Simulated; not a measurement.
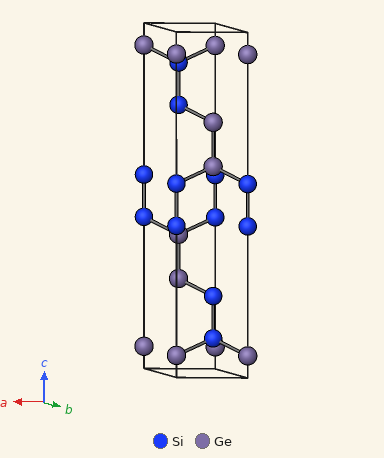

This ball-and-stick model is shown from a general direction. The edges of the conventional unit cell are marked.

SiGe, space group R-3m (No. 166), a = 3.92 Å, b = 3.92 Å, c = 19.20 Å, α = 90.00°, β = 90.00°, γ = 120.00°.

Calculation details: difference of finished runs, DFT, r2SCAN, plane waves, PAW; an energy cutoff of 500 eV.

> Metal or not?

A semiconductor at this level, with a gap of 0.64 eV.

The model was built from a structure type filled with these elements by a generator (whether the compound takes this form wasn't checked). Earlier steps of the study may have refined or changed the cell and positions. It was the input of a calculation with the program.
